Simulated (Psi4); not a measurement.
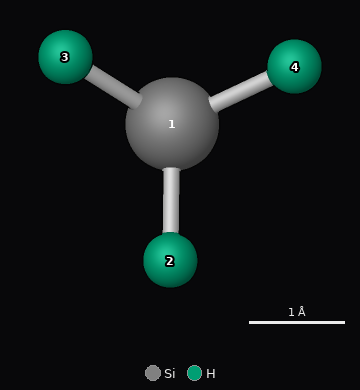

The starting structure (ball-and-stick view, seen on its broad side; atoms are numbered from 1 in the order of the input). Bond lengths as drawn: H–Si 1.49 Å.

# SiH$_{3}$: geometry relaxation (part 1 of 4)

SiH$_{3}$, multiplicity 2, computed with PBE0/def2-TZVP, UKS, dispersion D4 (Psi4 1.11).

What the program printed
```
gradient() will perform analytic gradient computation.

   => Loading Basis Set <=

    Name: DEF2-TZVP
    Role: ORBITAL
    Keyword: BASIS

   => PBE0-D4(BJ,EEQ)ATM: Empirical Dispersion <=

        a1 =       0.400856
        a2 =       5.029288
       alp =      16.000000
        s6 =       1.000000
        s8 =       1.200655
        s9 =       1.000000
        ga =       3.000000
        gc =       2.000000
        wf =       6.000000

         ---------------------------------------------------------
                                   SCF
                              UKS Reference
                        1 Threads,   1525 MiB Core
         ---------------------------------------------------------

  ==> Geometry <==

    Molecular point group: c1
    Full point group: C1

    Geometry (in Angstrom), charge = 0, multiplicity = 2:

       Center              X                  Y                   Z               Mass
    ------------   -----------------  -----------------  -----------------  -----------------
         SI           0.026733025393    -0.037747434980     0.014954629309    27.976926534650
         H           -1.319766974607    -0.509447434980    -0.407745370691     1.007825032230
         H            0.698933025393     0.621152565020    -1.134745370691     1.007825032230
         H           -0.121266974607     0.936152565020     1.127354629309     1.007825032230

  Running in c1 symmetry.

  Rotational constants: A =      4.63006  B =      4.62430  C =      2.84247 [cm^-1]
  Rotational constants: A = 138805.57537  B = 138633.02165  C =  85215.18771 [MHz]
  Nuclear repulsion =   15.605041754617027

  Charge       = 0
  Multiplicity = 2
  Electrons    = 17
  Nalpha       = 9
  Nbeta        = 8

  ==> Algorithm <==

  SCF Algorithm Type is DF.
  DIIS enabled.
  MOM disabled.
  Fractional occupation disabled.
  Guess Type is SAD.
  Energy threshold   = 1.00e-08
  Density threshold  = 1.00e-08
  Integral threshold = 1.00e-12

  ==> Primary Basis <==

  Basis Set: DEF2-TZVP
    Blend: DEF2-TZVP
    Number of shells: 25
    Number of basis functions: 55
    Number of Cartesian functions: 60
    Spherical Harmonics?: true
    Max angular momentum: 3

  ==> DFT Potential <==

   => LibXC <=

    Version 7.1.2

   => Composite Functional: PBE0-D4BJEEQATM <=

    PBE0-d4bjeeqatm Hyb-GGA Exchange-Correlation Functional

    Deriv               =              1
    GGA                 =           TRUE
    Meta                =          FALSE

    Exchange Hybrid     =           TRUE
    MP2 Hybrid          =          FALSE

   => Exchange Functionals <=

    0.7500   Perdew, Burke & Ernzerhof

   => Exact (HF) Exchange <=

    0.2500               HF

   => Correlation Functionals <=

    1.0000   Perdew, Burke & Ernzerhof

   => LibXC Density Thresholds  <==

    XC_HYB_GGA_XC_PBEH:  1.00E-15

   => Molecular Quadrature <=

    Radial Scheme          =       TREUTLER
    Pruning Scheme         =           NONE
    Nuclear Scheme         =       TREUTLER

    Blocking Scheme        =         OCTREE
    BS radius alpha        =              1
    Pruning alpha          =              1
    Radial Points          =             75
    Spherical Points       =            302
    Total Points           =          87606
    Total Blocks           =            691
    Max Points             =            256
    Max Functions          =             55
    Weights Tolerance      =       1.00E-15

   => Loading Basis Set <=

    Name: (DEF2-TZVP AUX)
    Role: JKFIT
    Keyword: DF_BASIS_SCF

  ==> Integral Setup <==

  DFHelper Memory: AOs need 0.005 GiB; user supplied 0.988 GiB.
  SCF_SUBTYPE=INCORE selected. In-core MEM_DF algorithm will be used.
  Using in-core AOs.

  ==> MemDFJK: Density-Fitted J/K Matrices <==

    J tasked:                   Yes
    K tasked:                   Yes
    wK tasked:                   No
    Memory [MiB]:              1012
    Algorithm:                 Core
    Schwarz Cutoff:           1E-12
    Mask sparsity (%):       0.0000
    Fitting Condition:        1E-10

   => Auxiliary Basis Set <=

  Basis Set: (DEF2-TZVP AUX)
    Blend: DEF2-UNIVERSAL-JKFIT
    Number of shells: 56
    Number of basis functions: 182
    Number of Cartesian functions: 215
    Spherical Harmonics?: true
    Max angular momentum: 4

  Cached 100.0% of DFT collocation blocks in 0.129 [GiB].

  Minimum eigenvalue in the overlap matrix is 1.1667672649E-02.
  Reciprocal condition number of the overlap matrix is 2.5509693075E-03.
    Using symmetric orthogonalization.

  ==> Pre-Iterations <==

  SCF Guess: Superposition of Atomic Densities via on-the-fly atomic UHF (no occupation information).

   -------------------------
    Irrep   Nso     Nmo
   -------------------------
     A         55      55
   -------------------------
    Total      55      55
   -------------------------

  ==> Iterations <==

                           Total Energy        Delta E     RMS |[F,P]|

   @DF-UKS iter SAD:  -290.73514150324309   -2.90735e+02   0.00000e+00
   @DF-UKS iter   1:  -291.07685656172458   -3.41715e-01   5.32242e-03 DIIS/ADIIS
   @DF-UKS iter   2:  -291.10083730429722   -2.39807e-02   3.10290e-03 DIIS/ADIIS
   @DF-UKS iter   3:  -291.10945689812075   -8.61959e-03   1.61620e-04 DIIS/ADIIS
   @DF-UKS iter   4:  -291.10950778090546   -5.08828e-05   4.69393e-05 DIIS
   @DF-UKS iter   5:  -291.10951356979371   -5.78889e-06   1.01761e-05 DIIS
   @DF-UKS iter   6:  -291.10951394602176   -3.76228e-07   1.49571e-06 DIIS
   @DF-UKS iter   7:  -291.10951395831091   -1.22891e-08   3.92948e-07 DIIS
   @DF-UKS iter   8:  -291.10951395920023   -8.89315e-10   1.19648e-07 DIIS
   @DF-UKS iter   9:  -291.10951395926719   -6.69615e-11   2.31210e-08 DIIS
   @DF-UKS iter  10:  -291.10951395927032   -3.12639e-12   4.74058e-09 DIIS
  Energy and wave function converged.

  ==> Post-Iterations <==

   Electrons on quadrature grid:
      Nalpha   =    8.9999990798 ; deviation = -9.202e-07
      Nbeta    =    7.9999994507 ; deviation = -5.493e-07
      Ntotal   =   16.9999985305 ; deviation = -1.470e-06

   @Spin Contamination Metric:   2.779509551E-03
   @S^2 Expected:                7.500000000E-01
   @S^2 Observed:                7.527795096E-01
   @S   Expected:                5.000000000E-01
   @S   Observed:                5.000000000E-01

    Orbital Energies [Eh]
    ---------------------

    Alpha Occupied:

       1A    -66.254921     2A     -5.336952     3A     -3.675210
       4A     -3.668450     5A     -3.668439     6A     -0.557301
       7A     -0.368566     8A     -0.368034     9A     -0.240882

    Alpha Virtual:

      10A      0.032874    11A      0.033299    12A      0.050351
      13A      0.154620    14A      0.170901    15A      0.170994
      16A      0.183746    17A      0.183813    18A      0.189276
      19A      0.309230    20A      0.309449    21A      0.356013
      22A      0.422339    23A      0.559010    24A      0.559592
      25A      0.890189    26A      0.914909    27A      0.915014
      28A      0.951037    29A      0.951038    30A      0.960939
      31A      0.979389    32A      1.020212    33A      1.020556
      34A      1.097521    35A      1.098037    36A      1.172768
      37A      1.253915    38A      1.347973    39A      1.348338
      40A      1.795187    41A      1.843546    42A      1.844891
      43A      1.952951    44A      1.954705    45A      2.036002
      46A      2.284094    47A      2.329373    48A      2.329584
      49A      2.575152    50A      2.807691    51A      2.809740
      52A      6.057395    53A      6.169467    54A      6.170836
      55A     10.288289

    Beta Occupied:

       1A    -66.251125     2A     -5.332168     3A     -3.665625
       4A     -3.665615     5A     -3.663113     6A     -0.533116
       7A     -0.361547     8A     -0.361030

    Beta Virtual:

       9A     -0.097425    10A      0.051581    11A      0.052032
      12A      0.063714    13A      0.177382    14A      0.177462
      15A      0.187472    16A      0.211122    17A      0.211266
      18A      0.229486    19A      0.325162    20A      0.325433
      21A      0.381780    22A      0.435771    23A      0.574480
      24A      0.575050    25A      0.893341    26A      0.949090
      27A      0.949220    28A      0.971363    29A      0.971377
      30A      0.996489    31A      1.005453    32A      1.033740
      33A      1.034099    34A      1.127584    35A      1.128091
      36A      1.203768    37A      1.289529    38A      1.362045
      39A      1.362429    40A      1.805746    41A      1.847933
      42A      1.849279    43A      1.967299    44A      1.969063
      45A      2.043453    46A      2.291956    47A      2.335466
      48A      2.335680    49A      2.579780    50A      2.812353
      51A      2.814416    52A      6.082827    53A      6.175869
      54A      6.177234    55A     10.298667

    Final Occupation by Irrep:
              A
    DOCC [     8 ]
    SOCC [     1 ]
    NA   [     9 ]
    NB   [     8 ]

  @DF-UKS Final Energy:  -291.10951395927032

   => Energetics <=

    Nuclear Repulsion Energy =             15.6050417546170266
    One-Electron Energy =                -433.7590736573311005
    Two-Electron Energy =                 143.5541638419949493
    DFT Exchange-Correlation Energy =     -16.5086149006405805
    Empirical Dispersion Energy =          -0.0010309979106413
    VV10 Nonlocal Energy =                  0.0000000000000000
    Total Energy =                       -291.1095139592703163

  UHF NO Occupations:
  HONO-2 :    7  A 1.9997820
  HONO-1 :    8  A 1.9990451
  HONO-0 :    9  A 1.0000000
  LUNO+0 :   10  A 0.0009549
  LUNO+1 :   11  A 0.0002180
  LUNO+2 :   12  A 0.0002161
  LUNO+3 :   13  A 0.0000009

Computation Completed

Properties will be evaluated at   0.000000,   0.000000,   0.000000 [a0]

Properties computed using the SCF density matrix

 Multipole Moments:

 ------------------------------------------------------------------------------------
     Multipole            Electronic (a.u.)      Nuclear  (a.u.)        Total (a.u.)
 ------------------------------------------------------------------------------------

 L = 1.  Multiply by 2.5417464519 to convert [e a0] to [Debye]
 Dipole X            :          0.7250790           -0.6951142            0.0299648
 Dipole Y            :         -1.0202102            0.9815117           -0.0386985
 Dipole Z            :          0.4051606           -0.3888514            0.0163092
 Magnitude           :                                                    0.0515893

 ------------------------------------------------------------------------------------

	total time  =          4 seconds =       0.07 minutes

         ------------------------------------------------------------
                                   SCF GRAD
         ------------------------------------------------------------

  ==> Geometry <==

    Molecular point group: c1
    Full point group: C1

    Geometry (in Angstrom), charge = 0, multiplicity = 2:

       Center              X                  Y                   Z               Mass
    ------------   -----------------  -----------------  -----------------  -----------------
         SI           0.026733025393    -0.037747434980     0.014954629309    27.976926534650
         H           -1.319766974607    -0.509447434980    -0.407745370691     1.007825032230
         H            0.698933025393     0.621152565020    -1.134745370691     1.007825032230
         H           -0.121266974607     0.936152565020     1.127354629309     1.007825032230

  Nuclear repulsion =   15.605041754617027

  ==> Basis Set <==

  Basis Set: DEF2-TZVP
    Blend: DEF2-TZVP
    Number of shells: 25
    Number of basis functions: 55
    Number of Cartesian functions: 60
    Spherical Harmonics?: true
    Max angular momentum: 3

  ==> DFJKGrad: Density-Fitted SCF Gradients <==

    Gradient:                    1
    J tasked:                  Yes
    K tasked:                  Yes
    wK tasked:                  No
    Integrals threads:           1
    Memory [MiB]:             1144
    Schwarz Cutoff:          1E-12
    Fitting Condition:       1E-10

   => Auxiliary Basis Set <=

  Basis Set: (DEF2-TZVP AUX)
    Blend: DEF2-UNIVERSAL-JKFIT
    Number of shells: 56
    Number of basis functions: 182
    Number of Cartesian functions: 215
    Spherical Harmonics?: true
    Max angular momentum: 4

   => Molecular Quadrature <=

    Radial Scheme          =       TREUTLER
    Pruning Scheme         =           NONE
    Nuclear Scheme         =       TREUTLER

    Blocking Scheme        =         OCTREE
    BS radius alpha        =              1
    Pruning alpha          =              1
    Radial Points          =             75
    Spherical Points       =            302
    Total Points           =          87606
    Total Blocks           =            691
    Max Points             =            256
    Max Functions          =             55
    Weights Tolerance      =       1.00E-15

  -Total Gradient:
     Atom            X                  Y                   Z
    ------   -----------------  -----------------  -----------------
       1        0.003458265280    -0.003480968933     0.001745411687
       2       -0.000539116723     0.001890479368    -0.000465492894
       3       -0.001831278807     0.000936421063     0.000373650062
       4       -0.001088598132     0.000656383236    -0.001655336148

	total time  =          0 seconds =       0.00 minutes

    			-----------------------------------------

    			 OPTKING 3.0: for geometry optimizations

    			        with contributions from

    			-----------------------------------------

	                            ===> Fragment 1 <==

	 Z (Atomic Numbers)          Masses                          Geom
	      14.000000            27.976927          0.05051810 -0.07133231  0.02826015
	       1.000000             1.007825         -2.49399813 -0.96271613 -0.77052708
	       1.000000             1.007825          1.32079200  1.17380823 -2.14435797
	       1.000000             1.007825         -0.22916137  1.76907196  2.13039150

	 - Coordinate -           - BOHR/RAD -       - ANG/DEG -
	 R(1,2)           =         2.811972           1.488032
	 R(1,3)           =         2.807889           1.485871
	 R(1,4)           =         2.807893           1.485873
	 B(2,1,3)         =         1.907246         109.277139
	 B(2,1,4)         =         1.907425         109.287427
	 B(3,1,4)         =         1.911003         109.492435
	 O(2,1,3,4)       =        -0.961718         -55.102365
	 O(3,1,2,4)       =         0.959916          54.999124
	 O(4,1,2,3)       =        -0.959826         -54.993984

	        --- Internal Coordinate Step in ANG or DEG, aJ/ANG or AJ/DEG ---
	-------------------------------------------------------------------------------
	           Coordinate      Previous         Force          Change          New
	           ----------      --------        ------          ------        ------
	               R(1,2)       1.48803       -0.00017       -0.00006       1.48797
	               R(1,3)       1.48587        0.00579        0.00212       1.48799
	               R(1,4)       1.48587        0.00577        0.00212       1.48799
	             B(2,1,3)     109.27714        0.00007        0.82621     110.10335
	             B(2,1,4)     109.28743        0.00007        0.81959     110.10702
	             B(3,1,4)     109.49243        0.00004        0.70550     110.19794
	           O(2,1,3,4)     -55.10237        0.00015        2.02840     -53.07397
	           O(3,1,2,4)      54.99912       -0.00014       -1.96952      53.02961
	           O(4,1,2,3)     -54.99398        0.00014        1.96616     -53.02782
	-------------------------------------------------------------------------------

	                                 ==> Convergence Check <==

	Measures of convergence in internal coordinates in au.

	Criteria marked as inactive (o), active & met (*), and active & unmet ( ).

	----------------------------------------------------------------------------------------------~
	   Step    Total Energy     Delta E     Max Force     RMS Force      Max Disp      RMS Disp   ~
	----------------------------------------------------------------------------------------------~
	  Convergence Criteria     1.00e-06 *    3.00e-04 *             o    1.20e-03 *             o~
	----------------------------------------------------------------------------------------------~
	     1    -291.10951396   -2.91e+02      2.02e-03      1.24e-03 o    3.54e-02      2.16e-02 o  ~
	----------------------------------------------------------------------------------------------

Next Geometry in Ang
	Fragment 1 (Ang)

	   Si   0.0181290706  -0.0273447050   0.0103626042
	    H  -1.3229584929  -0.5180519104  -0.4076592508
	    H   0.7072207645   0.6193608409  -1.1390059572
	    H  -0.1177592407   0.9361460345   1.1361211211

    Structure for next step:
    Molecular point group: c1
    Full point group: C1

    Geometry (in Angstrom), charge = 0, multiplicity = 2:

    SI           0.025614164924    -0.036394661319     0.014357481193
    H           -1.315473398620    -0.527101866690    -0.403664373827
    H            0.714705858820     0.610310884569    -1.135011080196
    H           -0.110274146411     0.927096078165     1.140115998059

gradient() will perform analytic gradient computation.

  ==> Geometry <==

    Molecular point group: c1
    Full point group: C1

    Geometry (in Angstrom), charge = 0, multiplicity = 2:

       Center              X                  Y                   Z               Mass
    ------------   -----------------  -----------------  -----------------  -----------------
         SI           0.025614164924    -0.036394661319     0.014357481193    27.976926534650
         H           -1.315473398620    -0.527101866690    -0.403664373827     1.007825032230
         H            0.714705858820     0.610310884569    -1.135011080196     1.007825032230
         H           -0.110274146411     0.927096078165     1.140115998059     1.007825032230

  Running in c1 symmetry.

  Rotational constants: A =      4.65091  B =      4.64503  C =      2.80999 [cm^-1]
  Rotational constants: A = 139430.69039  B = 139254.61743  C =  84241.31430 [MHz]
  Nuclear repulsion =   15.587298340809674

  Charge       = 0
  Multiplicity = 2
  Electrons    = 17
  Nalpha       = 9
  Nbeta        = 8

  ==> Algorithm <==
```

The Psi4 run behind this (4 atoms in its input) took 12 s on one thread of Intel Xeon 6975P-C (Granite Rapids). The host was shared with other jobs.
